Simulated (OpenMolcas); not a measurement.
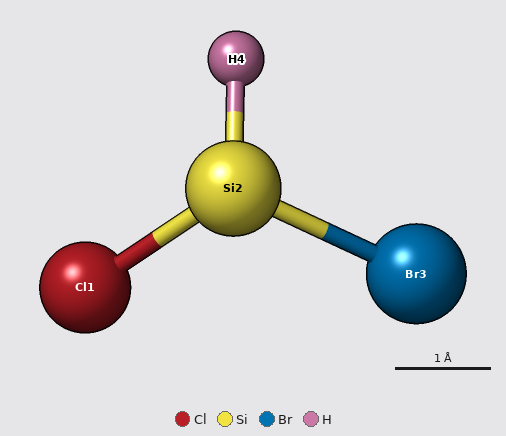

Fig. 1: The structure (ball-and-stick view, seen on its broad side; atoms are numbered from 1 in the order of the input).

# SiHBrCl: excited-state calculation (part 1 of 4)

- system: SiHBrCl, multiplicity 2, SMILES Cl[SiH]Br
- method: CASSCF/6-31G* (OpenMolcas 26.06)

The geometry comes from this level: GFN2-xTB.

Input:
```
&GATEWAY
Coord=input.xyz
Basis=6-31G*
Group=NoSym
RICD
&SEWARD
&RASSCF
FileOrb=$CurrDir/step1.UnaOrb
Spin=2
Nactel=9 0 0
Inactive=29
Ras2=9
CIRoot=6 6 1
OrbListing=NoCore
OrbAppear=Compact
```

File input.xyz:
```
4

Cl    -1.777020    -0.195380    -0.658880
Si    -0.132290     0.228100     0.435140
Br     1.345300    -1.430380     0.292250
H      0.564010     1.397660    -0.068510
```

Run as:
```bash
export MOLCAS_MEM=1860
pymolcas step2.input > step2.log
```

What the program printed:
```
--- Start Module: gateway ---

                                              &GATEWAY

                       available to each process: 1.9 GB of memory, 1 thread

++    Symmetry information:
      ---------------------

                    Character Table for C1

                             E
                    a        1  x, y, xy, Rz, z, xz, Ry, yz, Rx, I
--

++    Basis set information:
      ----------------------

      Basis set label: CL.6-31G**....

      Electronic valence basis set:
      ------------------
      Associated Effective Charge  17.000000 au
      Associated Actual Charge     17.000000 au
      Nuclear Model: Point charge

      Shell  nPrim  nBasis  Cartesian Spherical Contaminant
         s      16       4        X
         p      10       3        X
         d       1       1        X

      Basis set label: SI.6-31G**....

      Electronic valence basis set:
      ------------------
      Associated Effective Charge  14.000000 au
      Associated Actual Charge     14.000000 au
      Nuclear Model: Point charge

      Shell  nPrim  nBasis  Cartesian Spherical Contaminant
         s      16       4        X
         p      10       3        X
         d       1       1        X

      Basis set label: BR.6-31G**....

      Electronic valence basis set:
      ------------------
      Associated Effective Charge  35.000000 au
      Associated Actual Charge     35.000000 au
      Nuclear Model: Point charge

      Shell  nPrim  nBasis  Cartesian Spherical Contaminant
         s      22       5        X
         p      16       4        X
         d       5       3        X

      Basis set label: H.6-31G....

      Electronic valence basis set:
      ------------------
      Associated Effective Charge   1.000000 au
      Associated Actual Charge      1.000000 au
      Nuclear Model: Point charge

      Shell  nPrim  nBasis  Cartesian Spherical Contaminant
         s       4       2        X
--

++    Molecular structure info:
      -------------------------

                    ************************************************
                    **** Cartesian Coordinates / bohr, angstrom ****
                    ************************************************

     Center  Label                x              y              z                     x              y              z
        1      CL1             -3.358081      -0.369215      -1.245103             -1.777020      -0.195380      -0.658880
        2      SI2             -0.249992       0.431047       0.822295             -0.132290       0.228100       0.435140
        3      BR3              2.542249      -2.703026       0.552272              1.345300      -1.430380       0.292250
        4      H4               1.065824       2.641195      -0.129465              0.564010       1.397660      -0.068510

                    ***************************************
                    *    InterNuclear Distances / bohr    *
                    ***************************************

               1 CL1           2 SI2           3 BR3           4 H4
    1 CL1      0.000000
    2 SI2      3.817692        0.000000
    3 BR3      6.594780        4.206178        0.000000
    4 H4       5.466091        2.742622        5.586170        0.000000

                    *******************************************
                    *    InterNuclear Distances / angstrom    *
                    *******************************************

               1 CL1           2 SI2           3 BR3           4 H4
    1 CL1      0.000000
    2 SI2      2.020236        0.000000
    3 BR3      3.489807        2.225813        0.000000
    4 H4       2.892531        1.451333        2.956074        0.000000
--

            Nuclear Potential Energy            283.53967444 au

--- Stop Module: gateway /rc=_RC_ALL_IS_WELL_ ---
--- Module gateway spent 2 seconds ---

--- Start Module: seward ---

                                              &SEWARD

                       available to each process: 1.9 GB of memory, 1 thread

               SEWARD will generate:
                  Multipole Moment integrals up to order  2
                  Kinetic Energy integrals
                  Nuclear Attraction integrals (point charge)
                  One-Electron Hamiltonian integrals
                  Velocity integrals
                  Orbital angular momentum around (  0.5409  -1.4804   0.1604 )
                  Velocity quadrupole around (  0.5409  -1.4804   0.1604 )
                  RI decomposed two-electron repulsion integrals stored Cholesky style
                   - acCD auxiliary basis
                   - CD Threshold:   1.00E-04

                   Integrals are discarded if absolute value <: 1.00E-14
                   Integral cutoff threshold is set to       <: 1.00E-16

            Nuclear Potential Energy            283.53967444 au

      Basis set specifications :
      Symmetry species         a
      Basis functions           75

--- Stop Module: seward /rc=_RC_ALL_IS_WELL_ ---

--- Start Module: rasscf ---

                                              &RASSCF

                       available to each process: 1.9 GB of memory, 1 thread

      Header of the ONEINT file:
      --------------------------

      OrdInt status: non-squared

      Cartesian coordinates in angstrom:
      -----------------------------------------------------
      No.  Label        X            Y            Z
      -----------------------------------------------------
       1   CL1       -1.77702000  -0.19538000  -0.65888000
       2   SI2       -0.13229000   0.22810000   0.43514000
       3   BR3        1.34530000  -1.43038000   0.29225000
       4   H4         0.56401000   1.39766000  -0.06851000
      -----------------------------------------------------
      Nuclear repulsion energy =  283.53967444

++    Wave function specifications:
      -----------------------------

      Number of closed shell electrons          58
      Number of electrons in active shells       9
      Max number of holes in RAS1 space          0
      Max nr of electrons in RAS3 space          0
      Number of inactive orbitals               29
      Number of active orbitals                  9
      Number of secondary orbitals              37
      Spin quantum number                      0.5
      State symmetry                             1
--

++    Orbital specifications:
      -----------------------

      Symmetry species                           1
                                                 a
      Frozen orbitals                            0
      Inactive orbitals                         29
      Active orbitals                            9
      RAS1 orbitals                              0
      RAS2 orbitals                              9
      RAS3 orbitals                              0
      Secondary orbitals                        37
      Deleted orbitals                           0
      Number of basis functions                 75
--

++    CI expansion specifications:
      ----------------------------

      Number of CSFs                          8820
      Number of determinants                 15876
      Number of root(s) required                 6
      Root chosen for geometry opt.              6
      CI roots used                              1     2     3     4     5     6
      weights                                0.167 0.167 0.167 0.167 0.167 0.167
      highest root included in the CI            6
      max. size of the explicit Hamiltonian    200
--

++    Optimization specifications:
      ----------------------------

      RASSCF algorithm: LK RI/DF
      Maximum number of macro iterations       200
      Maximum number of SX iterations          100
      Threshold for RASSCF energy            1.000E-08
      Threshold for max MO rotation          1.000E-01
      Threshold for max BLB element          1.000E-04
      Level shift parameter                  5.000E-01
      Make Quasi-Newton update
--

      The MO-coefficients are taken from the file:
      step1.UnaOrb
      Title:UHF natural orbitals

      Total molecular charge    0.00

      ************************************************************************************************************************
      *                                            Wave function control section                                             *
      ************************************************************************************************************************

                                         RASSCF iterations: Energy and convergence statistics
                                         ----------------------------------------------------

          iter iter root      energy       change     param      element    value   shift minimum  type update hh:mm:ss
 Nr of preliminary CI iterations:   4
      Total energies have been shifted. Add                -3000.00 au
        1   1   86    0  -320.91042157    0.00E+00  -1.36E-01*  22  30 1  3.47E-02*  0.37   0.00    SX    NO    0:00:01
        2   5   55    0  -320.94317772   -3.28E-02*  8.86E-02   27  30 1 -9.28E-03*  0.34   0.00    SX    NO    0:00:00
        3   7   67    0  -320.95683603   -1.37E-02* -7.42E-02   30  40 1 -8.66E-03*  0.27   0.00    SX    NO    0:00:00
        4   6   55    0  -320.96310319   -6.27E-03* -5.62E-02   38  46 1 -4.10E-03*  0.25   0.00    SX    NO    0:00:00
        5   6   67    0  -320.96748980   -4.39E-03*  9.92E-02   38  40 1  3.41E-03*  0.24   2.50    QN   YES    0:00:00
        6   7   78    0  -320.97286566   -5.38E-03* -5.52E-02   34  39 1  2.92E-03*  0.23   1.46    QN   YES    0:00:00
        7   6   81    0  -320.97412411   -1.26E-03* -3.70E-02   34  39 1  2.89E-03*  0.23   1.36    QN   YES    0:00:00
        8   7   81    0  -320.97466072   -5.37E-04* -5.46E-02   34  39 1  1.88E-03*  0.23   2.31    QN   YES    0:00:00
        9   8   71    0  -320.97531631   -6.56E-04* -4.14E-02   31  40 1  1.39E-03*  0.22   1.73    QN   YES    0:00:00
       10   8   78    0  -320.97574097   -4.25E-04* -4.42E-02   31  40 1  1.53E-03*  0.23   2.50    LS   YES    0:00:00
       11  11   75    0  -320.97619103   -4.50E-04* -4.62E-02   36  45 1  7.70E-03*  0.24   2.50    LS   YES    0:00:00
       12  12   77    0  -320.97677206   -5.81E-04* -6.83E-02   36  45 1  1.38E-02*  0.27   0.96    QN   YES    0:00:00
       13   9   69    0  -320.97954046   -2.77E-03*  7.61E-02   36  45 1  1.12E-02*  0.27   1.04    QN   YES    0:00:00
       14   9   62    0  -320.98590366   -6.36E-03*  4.11E-02   36  46 1  5.02E-03*  0.27   1.68    LS   YES    0:00:00
       15   4   71    0  -320.98718615   -1.28E-03* -2.11E-02   36  46 1  2.46E-03*  0.27   1.33    QN   YES    0:00:00
       16   6   70    0  -320.98820512   -1.02E-03* -1.86E-02   37  45 1  1.62E-03*  0.27   2.03    LS   YES    0:00:00
       17   7   67    0  -320.98856330   -3.58E-04* -2.50E-02   34  39 1  2.35E-03*  0.26   1.20    QN   YES    0:00:00
       18   7   63    0  -320.98895827   -3.95E-04* -4.19E-02   34  39 1  1.32E-03*  0.26   2.08    QN   YES    0:00:00
       19   9   57    0  -320.98932766   -3.69E-04*  4.67E-02   25  32 1  9.52E-04*  0.26   1.72    QN   YES    0:00:00
       20   9   64    0  -320.98958267   -2.55E-04*  7.60E-02   25  32 1  9.87E-04*  0.26   2.26    QN   YES    0:00:00
       21   8   58    0  -320.98994083   -3.58E-04*  1.35E-01*  34  39 1 -1.68E-03*  0.26   2.50    QN   YES    0:00:00
       22   9   57    0  -320.99060773   -6.67E-04*  2.30E-01*  34  39 1 -3.15E-03*  0.26   2.50    QN   YES    0:00:00
       23   8   57    0  -320.99173821   -1.13E-03*  1.86E-01*  34  39 1 -6.61E-03*  0.27   1.48    QN   YES    0:00:00
       24   7   85    0  -320.99207075   -3.33E-04*  3.93E-02   34  39 1 -8.71E-03*  0.28   0.73    QN   YES    0:00:00
       25   6   48    0  -320.99291998   -8.49E-04*  7.96E-02   34  39 1 -7.60E-03*  0.27   2.50    QN   YES    0:00:00
       26   7   68    0  -320.99609793   -3.18E-03* -1.26E-01*  34  39 1 -4.95E-03*  0.28   2.37    QN   YES    0:00:00
       27   6   67    0  -320.99943628   -3.34E-03*  5.02E-02   34  41 1  4.53E-03*  0.28   1.15    QN   YES    0:00:00
       28   5   70    0  -321.00080225   -1.37E-03* -6.00E-02   34  41 1  4.43E-03*  0.28   1.37    QN   YES    0:00:00
       29   6   68    0  -321.00238249   -1.58E-03*  4.26E-02   25  37 1 -3.31E-03*  0.28   1.54    QN   YES    0:00:00
       30   6   67    0  -321.00336189   -9.79E-04*  3.01E-02   34  50 1  1.44E-03*  0.27   1.25    QN   YES    0:00:00
       31   5   66    0  -321.00366875   -3.07E-04*  3.09E-02   34  41 1 -1.22E-03*  0.27   1.65    QN   YES    0:00:00
       32   6   62    0  -321.00385792   -1.89E-04* -2.08E-02   34  39 1 -1.13E-03*  0.27   1.65    QN   YES    0:00:00
       33   6   58    0  -321.00394621   -8.83E-05* -1.33E-02   25  37 1  5.83E-04*  0.27   1.56    QN   YES    0:00:00
       34   6   58    0  -321.00398227   -3.61E-05* -1.16E-02   25  38 1 -4.22E-04*  0.27   1.64    QN   YES    0:00:00
       35   6   55    0  -321.00400151   -1.92E-05*  1.08E-02   34  39 1  2.51E-04*  0.27   1.69    QN   YES    0:00:00
       36   7   49    0  -321.00401349   -1.20E-05*  1.06E-02   34  39 1  2.84E-04*  0.27   1.73    QN   YES    0:00:00
       37   7   50    0  -321.00402159   -8.10E-06*  9.70E-03   25  38 1  2.30E-04*  0.27   1.74    QN   YES    0:00:00
       38   6   49    0  -321.00402715   -5.56E-06*  8.23E-03   25  38 1  2.06E-04*  0.27   1.73    QN   YES    0:00:00
       39   6   51    0  -321.00403090   -3.75E-06*  6.94E-03   34  40 1  1.66E-04*  0.27   1.70    QN   YES    0:00:00
       40   7   50    0  -321.00403336   -2.45E-06*  5.61E-03   34  39 1 -1.26E-04*  0.27   1.67    QN   YES    0:00:00
       41   6   46    0  -321.00403490   -1.55E-06*  3.85E-03   25  38 1 -1.00E-04*  0.27   1.65    QN   YES    0:00:00
       42   6   38    0  -321.00403586   -9.53E-07*  2.86E-03   25  38 1 -8.97E-05   0.27   1.66    QN   YES    0:00:00
       43   6   44    0  -321.00403646   -6.04E-07* -2.71E-03   28  38 1 -3.82E-05   0.27   1.69    QN   YES    0:00:00
       44   6   44    0  -321.00403686   -4.00E-07* -2.13E-03   34  39 1  4.17E-05   0.27   1.68    QN   YES    0:00:00
       45   6   44    0  -321.00403712   -2.57E-07*  1.55E-03   25  38 1  4.23E-05   0.27   1.64    QN   YES    0:00:00
       46   5   43    0  -321.00403728   -1.59E-07* -1.28E-03   25  38 1  3.60E-05   0.27   1.67    QN   YES    0:00:00
       47   5   35    0  -321.00403739   -1.10E-07* -1.30E-03   28  38 1  1.86E-05   0.27   1.76    QN   YES    0:00:00
       48   5   31    0  -321.00403748   -9.09E-08* -1.36E-03   34  40 1  1.87E-05   0.27   1.80    QN   YES    0:00:00
       49   5   33    0  -321.00403755   -7.68E-08*  1.21E-03   25  38 1 -2.76E-05   0.27   1.73    QN   YES    0:00:00
       50   5   33    0  -321.00403761   -5.54E-08* -7.91E-04   25  38 1 -2.43E-05   0.27   1.63    QN   YES    0:00:00
       51   5   33    0  -321.00403764   -3.17E-08* -3.80E-04   25  38 1 -9.93E-06   0.27   1.56    QN   YES    0:00:00
       52   4   30    0  -321.00403766   -1.51E-08*  2.00E-04   29  38 1  6.03E-06   0.27   1.51    QN   YES    0:00:00
       53   3   22    0  -321.00403766   -6.11E-09  -9.40E-05   25  38 1  6.30E-06   0.27   1.41    QN   YES    0:00:00
      Convergence after 53 iterations
       54   1   22    0  -321.00403766   -1.60E-09  -9.40E-05   25  38 1  4.18E-06   0.27   1.41    QN   YES    0:00:00

      ************************************************************************************************************************
                                                      Wave function printout:
                       occupation of active orbitals, and spin coupling of open shells (u,d: Spin up or down)
      ************************************************************************************************************************

      Note: transformation to natural orbitals
      has been made, which may change the order of the CSFs.

      printout of CI-coefficients larger than  0.05 for root  1
      energy=   -3321.163175
      conf/sym  111111111     Coeff  Weight
             1  2222u0000   0.96276 0.92690
             3  22u220000   0.09319 0.00868
             7  222200u00   0.10400 0.01082
             8  2222000u0  -0.05597 0.00313
            23  u222d0u00  -0.05752 0.00331
            79  u222u0d00   0.06641 0.00441

      printout of CI-coefficients larger than  0.05 for root  2
      energy=   -3320.995968
      conf/sym  111111111     Coeff  Weight
             1  2222u0000   0.05551 0.00308
             2  222u20000  -0.84996 0.72243
             3  22u220000  -0.26481 0.07013
             5  u22220000   0.35826 0.12835
             7  222200u00  -0.07485 0.00560
             8  2222000u0   0.07564 0.00572
            39  u22d20u00  -0.05383 0.00290
            91  u22u20d00   0.07429 0.00552
           109  222u00200   0.07354 0.00541
           114  222u00020   0.06122 0.00375

      printout of CI-coefficients larger than  0.05 for root  3
      energy=   -3320.989331
      conf/sym  111111111     Coeff  Weight
             1  2222u0000   0.11982 0.01436
             2  222u20000   0.39976 0.15981
             3  22u220000  -0.75218 0.56577
             5  u22220000   0.27672 0.07657
             7  222200u00  -0.33519 0.11235
             8  2222000u0   0.08442 0.00713
            15  22u2d0u00   0.05293 0.00280
            23  u222d0u00   0.05078 0.00258
            99  u2u220d00   0.06742 0.00455
           125  22u200200   0.05976 0.00357
           130  22u200020   0.05818 0.00338

      printout of CI-coefficients larger than  0.05 for root  4
      energy=   -3320.971494
      conf/sym  111111111     Coeff  Weight
             1  2222u0000   0.05644 0.00319
             2  222u20000  -0.06151 0.00378
             3  22u220000   0.31595 0.09983
             5  u22220000  -0.16007 0.02562
             6  22220u000   0.05474 0.00300
             7  222200u00  -0.82629 0.68276
             8  2222000u0   0.29464 0.08681
            43  220220u00   0.09503 0.00903
            68  222uu00d0   0.05007 0.00251
            71  22u2u0d00  -0.05197 0.00270
            79  u222u0d00   0.12259 0.01503
           125  22u200200  -0.05143 0.00265

      printout of CI-coefficients larger than  0.05 for root  5
      energy=   -3320.960945
      conf/sym  111111111     Coeff  Weight
             7  222200u00   0.30926 0.09564
             8  2222000u0   0.90322 0.81580
            15  22u2d0u00  -0.05058 0.00256
            44  2202200u0  -0.08380 0.00702
            72  22u2u00d0   0.08970 0.00805
            76  2u22u00d0   0.05714 0.00327
           159  u22200du0   0.08617 0.00743
           399  u2u2d0du0   0.05899 0.00348
```

Time and hardware: the OpenMolcas run behind this (4 atoms in its input) needed 41 s on one thread of Arm Neoverse V1. The host was shared, so the time is rough.
